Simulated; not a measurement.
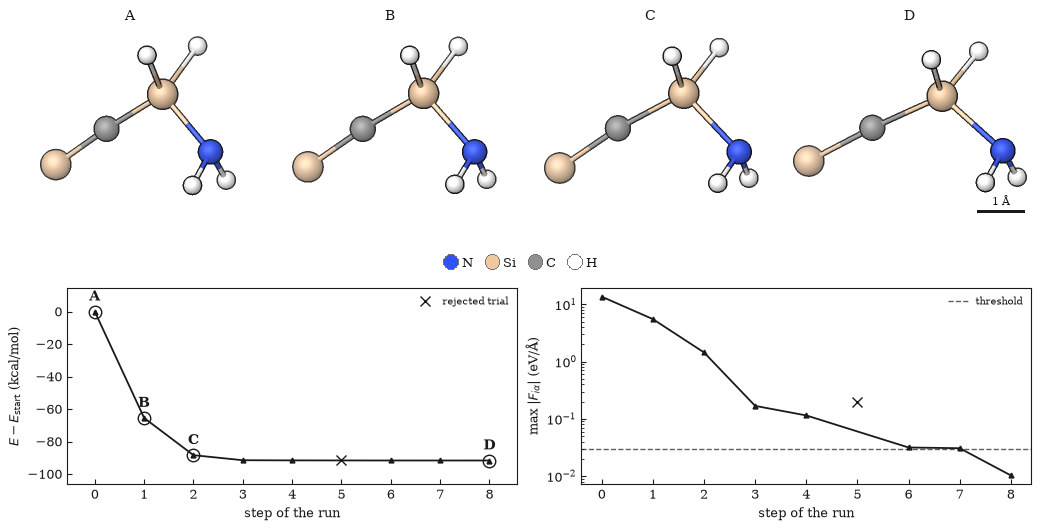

Frames of a relaxation of CH4NSi2 (charge −1), marked on the history of the run. A ball-and-stick model, seen at a tilt.



Level of theory: RKS PBE-D4/def2-SVPD.

Input
```yaml
crystal:
  periodic: [false, false, false]
  atoms:
    - {symbol: N, position_ang: [-0.883761, 0.840071, -0.242161]}
    - {symbol: Si, position_ang: [-0.130941, -0.394116, 0.533008]}
    - {symbol: C, position_ang: [1.156596, -0.558567, -0.284490]}
    - {symbol: Si, position_ang: [2.337569, -0.653705, -1.099882]}
    - {symbol: H, position_ang: [-0.339334, 1.790566, -0.234584]}
    - {symbol: H, position_ang: [-1.136589, 0.650900, -1.290859]}
    - {symbol: H, position_ang: [0.096656, 0.010739, 2.079004]}
    - {symbol: H, position_ang: [-1.100197, -1.685888, 0.539964]}
basis:
  gaussian: {orbitals: def2-SVPD}
total_charge: -1
hamiltonian: {xc: pbe, dispersion: d4}
relax: {f_tol: 0.03, max_steps: 250}
```

Launched with:
```bash
dft run in.yaml --threads 2 --pin off --events-out ev --progress --plain --max-ram 4352MiB
```

**Describe the path.**

The energy falls by 91.7 kcal/mol in 7 accepted moves (8 points after the start). Largest force component: 14 eV/Å at the start, 0.01 eV/Å at the end. The line search rejected the trial step at point 5 of the run, counted from 0. The largest move after the best rigid fit is that of Si4, 0.64 Å. Largest moves by element: Si 0.64 Å, C 0.33 Å, H 0.30 Å, N 0.29 Å. Some distances before and after: Si2–Si4 2.971 → 3.471 Å, Si2–C3 1.534 → 1.797 Å, C3–Si4 1.438 → 1.675 Å, N1–Si2 1.640 → 1.812 Å. Among the angles between lasting bonds that change: N1–Si2–C3 102.4° → 117.7°, N1–Si2–H7 109.2° → 101.6°, Si2–N1–H5 114.9° → 110.4°. The run took 20 s on 2 threads of Arm Neoverse V2 (shared host). From step 0 to 1: Si4 moves most (0.19 Å), energy −65.5 kcal/mol. From step 1 to 2: Si4 moves most (0.19 Å), energy −22.9 kcal/mol. From step 2 to 8: Si4 moves most (0.28 Å), energy −3.28 kcal/mol.

```
step  E − E(0), kcal/mol  largest force component, eV/Å      note
   0                0.00                        13.6372          
   1              -65.49                         5.5334          
   2              -88.39                         1.4465          
   3              -91.50                         0.1685          
   4              -91.60                         0.1147          
   5              -91.58                         0.1997  rejected
   6              -91.66                         0.0316          
   7              -91.67                         0.0307          
   8              -91.67                         0.0103
```
